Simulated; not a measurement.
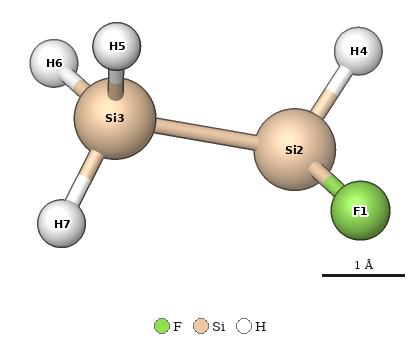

**Figure 1.** The starting structure (ball-and-stick view, seen at a tilt; atoms are numbered from 1 in the order of the input).

**Si2H4F: geometry relaxation**

System: Si2H4F, multiplicity 2.
Method: wB97X-V/def2-SVP, UKS.

Figures and captions count atoms from 1; the log counts them from 0 in places.

## Input
```yaml
crystal:
  periodic: [false, false, false]
  atoms:
    - {symbol: F, position_ang: [0.971900, -1.046400, 1.729500]}
    - {symbol: Si, position_ang: [1.061800, -0.320500, 0.314000]}
    - {symbol: Si, position_ang: [-1.075200, 0.372800, -0.346900]}
    - {symbol: H, position_ang: [2.081000, 0.748800, 0.431800]}
    - {symbol: H, position_ang: [-1.595200, 1.352300, 0.642900]}
    - {symbol: H, position_ang: [-0.983200, 1.025300, -1.679300]}
    - {symbol: H, position_ang: [-1.987700, -0.796800, -0.422700]}
basis:
  gaussian:
    orbitals: def2-SVP
magnetization:
  spin_polarized: true
  initial_magnetization: 1
relax: {}
hamiltonian:
  xc: {name: wB97X-V}
```

Machine: 1 thread of Arm Neoverse V2, 24 GiB of memory available, shared host.

Launched with:
```bash
dft run in.yaml --threads 1 --pin off --max-ram 3480MiB --events-out events.jsonl --progress --plain --runs-dir runs
```

## The program's output
```
The last accepted step is kept in runs//last_step.txt (removed where the run ends without a failure and the disk answers)
Functional definition: wB97X-V
  name "wB97X-V"
  parameter omega = 0.3/bohr
  parameter cx = 0.167
  parameter cx1 = 0.603
  parameter cx2 = 1.194
  parameter css0 = 0.556
  parameter css1 = -0.257
  parameter cos0 = 1.219
  parameter cos1 = -1.850
  parameter b = 6.0
  parameter c = 0.01
  exchange = spin_sum(e_x_unif_sr(omega)*poly(b97_u_x, 1 - cx, cx1, cx2)) + cx*exact_x_sr(omega) + exact_x_lr(omega)
  correlation = spin_sum(e_c_pw_same_spin*poly(b97_u_same, css0, css1))
      + integral(e_c_pw_opposite_spin*poly(b97_u_opposite, cos0, cos1)) + vv10(b, c)
703 factors; integrals over basis functions are off by at most 3.2e-4 eV
288 factors; integrals over basis functions are off by at most 4.4e-7 eV
mean field evaluation 1: about -18524.6860 eV, gradient 2.0e1 eV
mean field evaluation 2: about -18524.7438 eV, gradient 2.2e1 eV
mean field evaluation 4: about -18526.2243 eV, gradient 3.7e-1 eV
mean field evaluation 8: about -18526.2333 eV, gradient 1.3e-2 eV
mean field evaluation 16: about -18526.2333 eV, gradient 2.7e-5 eV
mean field -18526.23326687 eV, -680.8265150254 hartree, gradient 2.7e-5 eV, S^2 0.752337; 0 other end points of the search recorded, 0 dependent functions left out
the calculation of the forces begins
reference -18526.23326578 eV, -680.8265149855 hartree; 21, 20 occupied and 49, 50 virtual orbitals, 703 factors
relax step   1: F+E_penalty+E_count = -18526.23326687 eV  Δ(F+E_penalty+E_count) = +0.000e0 eV  max|allowed force component| = 1.566e0 eV/Å  Δτ_max = 0.0000 Å  (26 SCF iters, accepted)
these checks for a lower state are left out or cut short: starts, cluster_reference, orbital_swaps, neighbouring_geometries, increment
703 factors; integrals over basis functions are off by at most 3.4e-4 eV
288 factors; integrals over basis functions are off by at most 4.5e-7 eV
mean field -18526.25409405 eV, -680.8272804102 hartree, gradient 1.0e-5 eV, S^2 0.752477; 0 other end points of the search recorded, 0 dependent functions left out
the calculation of the forces begins
reference -18526.25409295 eV, -680.8272803699 hartree; 21, 20 occupied and 49, 50 virtual orbitals, 703 factors
relax step   2: F+E_penalty+E_count = -18526.25409405 eV  Δ(F+E_penalty+E_count) = -2.083e-2 eV  max|allowed force component| = 6.988e-1 eV/Å  Δτ_max = 0.0799 Å  (31 SCF iters, accepted)
these checks for a lower state are left out or cut short: starts, cluster_reference, orbital_swaps, neighbouring_geometries, increment
703 factors; integrals over basis functions are off by at most 3.5e-4 eV
288 factors; integrals over basis functions are off by at most 4.5e-7 eV
mean field -18526.27888562 eV, -680.8281914838 hartree, gradient 1.3e-5 eV, S^2 0.752380; 0 other end points of the search recorded, 0 dependent functions left out
the calculation of the forces begins
reference -18526.27888453 eV, -680.8281914436 hartree; 21, 20 occupied and 49, 50 virtual orbitals, 703 factors
relax step   3: F+E_penalty+E_count = -18526.27888562 eV  Δ(F+E_penalty+E_count) = -2.479e-2 eV  max|allowed force component| = 1.212e-1 eV/Å  Δτ_max = 0.0990 Å  (30 SCF iters, accepted)
these checks for a lower state are left out or cut short: starts, cluster_reference, orbital_swaps, neighbouring_geometries, increment
703 factors; integrals over basis functions are off by at most 3.4e-4 eV
288 factors; integrals over basis functions are off by at most 4.5e-7 eV
mean field evaluation 32: about -18526.2687 eV, gradient 1.1e0 eV
mean field -18526.28210730 eV, -680.8283098782 hartree, gradient 2.2e-5 eV, S^2 0.752389; 0 other end points of the search recorded, 0 dependent functions left out
the calculation of the forces begins
reference -18526.28210620 eV, -680.8283098379 hartree; 21, 20 occupied and 49, 50 virtual orbitals, 703 factors
relax step   4: F+E_penalty+E_count = -18526.28210730 eV  Δ(F+E_penalty+E_count) = -3.222e-3 eV  max|allowed force component| = 2.514e-2 eV/Å  Δτ_max = 0.0383 Å  (29 SCF iters, accepted)
these checks for a lower state are left out or cut short: starts, cluster_reference, orbital_swaps, neighbouring_geometries, increment
703 factors; integrals over basis functions are off by at most 3.4e-4 eV
288 factors; integrals over basis functions are off by at most 4.5e-7 eV
mean field -18526.28218070 eV, -680.8283125757 hartree, gradient 2.8e-5 eV, S^2 0.752390; 0 other end points of the search recorded, 0 dependent functions left out
the calculation of the forces begins
reference -18526.28217960 eV, -680.8283125354 hartree; 21, 20 occupied and 49, 50 virtual orbitals, 703 factors
relax step   5: F+E_penalty+E_count = -18526.28218070 eV  Δ(F+E_penalty+E_count) = -7.340e-5 eV  max|allowed force component| = 1.315e-2 eV/Å  Δτ_max = 0.0024 Å  (22 SCF iters, accepted)
these checks for a lower state are left out or cut short: starts, cluster_reference, orbital_swaps, neighbouring_geometries, increment
703 factors; integrals over basis functions are off by at most 3.4e-4 eV
288 factors; integrals over basis functions are off by at most 4.5e-7 eV
mean field -18526.28224278 eV, -680.8283148569 hartree, gradient 1.4e-5 eV, S^2 0.752390; 0 other end points of the search recorded, 0 dependent functions left out
the calculation of the forces begins
reference -18526.28224168 eV, -680.8283148166 hartree; 21, 20 occupied and 49, 50 virtual orbitals, 703 factors
relax step   6: F+E_penalty+E_count = -18526.28224278 eV  Δ(F+E_penalty+E_count) = -6.208e-5 eV  max|allowed force component| = 6.998e-3 eV/Å  Δτ_max = 0.0081 Å  (27 SCF iters, accepted)
703 factors; integrals over basis functions are off by at most 3.4e-4 eV
288 factors; integrals over basis functions are off by at most 4.5e-7 eV
mean field evaluation 64: about -18526.2822 eV, gradient 3.0e-5 eV
```

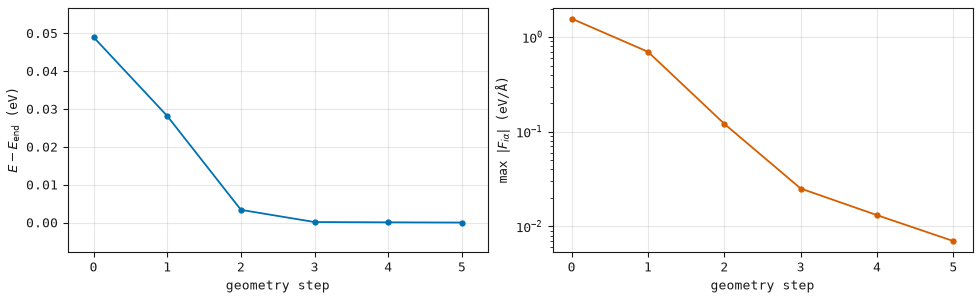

**Figure 2.** Progress of the relaxation, step by step (the first geometry is step 0 here and step 1 in the log).

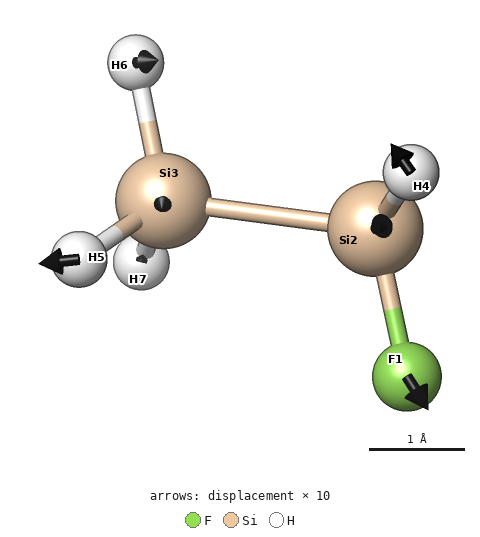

**Figure 3.** The starting structure with the displacements as black arrows, magnified 10 times (ball-and-stick view, seen at a tilt). The two geometries are laid on each other by the best rigid fit. Over 5 geometry steps the energy falls by 0.049 eV. Largest force component: 1.6 eV/Å at the start, 0.007 eV/Å at the end. The largest move after the best rigid fit is that of H5, 0.044 Å. By element the largest moves are H 0.044 Å, F 0.043 Å, Si 0.034 Å. Among the contacts that change: F1–Si2 1.593 → 1.638 Å, Si2–H4 1.482 → 1.498 Å, Si3–H5 1.486 → 1.494 Å, Si2–Si3 2.342 → 2.347 Å. Among the angles that change: Si2–Si3–H5 109.0° → 112.0°, Si3–Si2–H4 115.9° → 113.3°. (Atoms are counted from 1 in the order of the input.)

```
mean field -18526.28224278 eV, -680.8283148569 hartree, gradient 1.4e-5 eV, S^2 0.752390; 1 other end points of the search recorded, 0 dependent functions left out
the calculation of the forces begins
reference -18526.28224168 eV, -680.8283148166 hartree; 21, 20 occupied and 49, 50 virtual orbitals, 703 factors
Total energy: -18526.28224168 eV, -680.8283148166 hartree
Atom 0 at     0.985779    -1.065147     1.765404 Å, force     0.002767    -0.001236     0.003988 eV/Å
Atom 1 at     1.067990    -0.347480     0.295116 Å, force    -0.003704     0.002393    -0.003809 eV/Å
Atom 2 at    -1.072667     0.382355    -0.331780 Å, force    -0.002466    -0.004376     0.003663 eV/Å
Atom 3 at     2.066417     0.764571     0.399633 Å, force    -0.000402     0.001168    -0.001480 eV/Å
Atom 4 at    -1.637504     1.364997     0.641675 Å, force    -0.001376    -0.004559     0.001854 eV/Å
Atom 5 at    -0.953144     1.030309    -1.671187 Å, force     0.006998     0.001035    -0.005387 eV/Å
Atom 6 at    -1.983470    -0.794104    -0.429561 Å, force    -0.001817     0.005576     0.001171 eV/Å
Dipole moment:    -0.030727     0.132052    -0.251604 e Å
```

## Trajectory as extended XYZ (Å, eV, eV/Å), 6 frames, from step=1 to step=6
```
7
Properties=species:S:1:pos:R:3:forces:R:3 step=1 energy=-18526.23327
F     0.9719   -1.0464    1.7295   -0.1248  -0.7310   1.4825
Si    1.0618   -0.3205    0.3140    0.0406   0.3152  -1.5657
Si   -1.0752    0.3728   -0.3469    0.1378   0.0808   0.1112
H     2.0810    0.7488    0.4318    0.1185   0.2850   0.0070
H    -1.5952    1.3523    0.6429   -0.1607   0.1026   0.0658
H    -0.9832    1.0253   -1.6793    0.0296   0.0319  -0.1035
H    -1.9877   -0.7968   -0.4227   -0.0410  -0.0845   0.0028
7
Properties=species:S:1:pos:R:3:forces:R:3 step=2 energy=-18526.25409
F     0.9439   -1.0295    1.7513    0.0293  -0.4167   0.6988
Si    1.0826   -0.3870    0.2750   -0.1419   0.5968  -0.4918
Si   -1.0522    0.3907   -0.3213   -0.0597  -0.1355  -0.1156
H     2.0386    0.7596    0.3890    0.1625  -0.0403  -0.0416
H    -1.6496    1.3608    0.6473    0.1105  -0.0232   0.0318
H    -0.9468    1.0407   -1.6589   -0.0129   0.0175  -0.0463
H    -1.9431   -0.7998   -0.4130   -0.0878   0.0014  -0.0353
7
Properties=species:S:1:pos:R:3:forces:R:3 step=3 energy=-18526.27889
F     1.0180   -1.0931    1.7674   -0.0668   0.0893  -0.1212
Si    1.0617   -0.3448    0.3066    0.0841  -0.0425   0.0209
Si   -1.0745    0.3898   -0.3398   -0.0364  -0.0451   0.1052
H     2.0596    0.7684    0.4138   -0.0224  -0.0087   0.0046
H    -1.6398    1.3766    0.6293   -0.0075   0.0090  -0.0099
H    -0.9661    1.0266   -1.6856    0.0516  -0.0081   0.0097
H    -1.9855   -0.7879   -0.4224   -0.0026   0.0061  -0.0091
7
Properties=species:S:1:pos:R:3:forces:R:3 step=4 energy=-18526.28211
F     0.9863   -1.0727    1.7605    0.0000   0.0009   0.0055
Si    1.0699   -0.3463    0.2948   -0.0107   0.0152  -0.0159
Si   -1.0713    0.3848   -0.3337   -0.0100  -0.0240   0.0251
H     2.0655    0.7677    0.4071    0.0011  -0.0028   0.0005
H    -1.6377    1.3678    0.6386    0.0071   0.0033  -0.0017
H    -0.9572    1.0267   -1.6761    0.0114   0.0045  -0.0065
H    -1.9822   -0.7925   -0.4218    0.0011   0.0030  -0.0071
7
Properties=species:S:1:pos:R:3:forces:R:3 step=5 energy=-18526.28218
F     0.9851   -1.0713    1.7602    0.0032   0.0001   0.0049
Si    1.0694   -0.3455    0.2941   -0.0068   0.0041  -0.0072
Si   -1.0718    0.3837   -0.3329   -0.0066  -0.0120   0.0132
H     2.0657    0.7678    0.4063    0.0000   0.0000  -0.0007
H    -1.6367    1.3673    0.6395    0.0033   0.0020  -0.0016
H    -0.9551    1.0264   -1.6751    0.0059   0.0034  -0.0034
H    -1.9832   -0.7929   -0.4228    0.0010   0.0024  -0.0051
7
Properties=species:S:1:pos:R:3:forces:R:3 step=6 energy=-18526.28224
F     0.9858   -1.0651    1.7654    0.0028  -0.0012   0.0040
Si    1.0680   -0.3475    0.2951   -0.0037   0.0024  -0.0038
Si   -1.0727    0.3824   -0.3318   -0.0025  -0.0044   0.0037
H     2.0664    0.7646    0.3996   -0.0004   0.0012  -0.0015
H    -1.6375    1.3650    0.6417   -0.0014  -0.0046   0.0019
H    -0.9531    1.0303   -1.6712    0.0070   0.0010  -0.0054
H    -1.9835   -0.7941   -0.4296   -0.0018   0.0056   0.0012
```

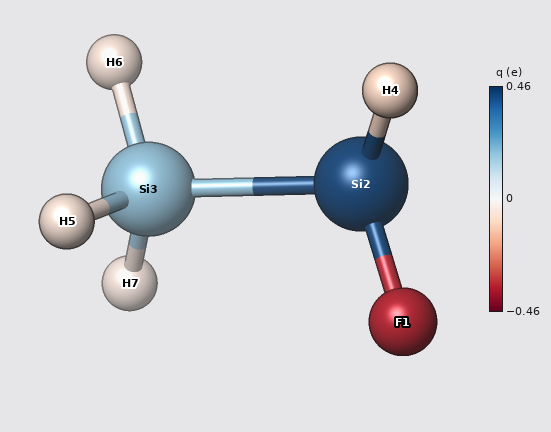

**Figure 4.** Mulliken charges, as the colour of each atom (ball-and-stick view, seen at a tilt; atoms are numbered from 1 in the order of the input). By element: F −0.35, Si +0.19 to +0.44 and H −0.09 to −0.06 e.

## Summary

| quantity | value |
| --- | --- |
| outcome | converged |
| total energy | −680.828315 hartree |
| basis functions | 70 |
| largest force | 0.009 eV/Å |
| ⟨S²⟩ | 0.752 |
| SCF solution under orbital rotations | stable |
| dipole moment | 1.37 D |
| wall time | 65 s |
| peak memory | 0.28 GiB |
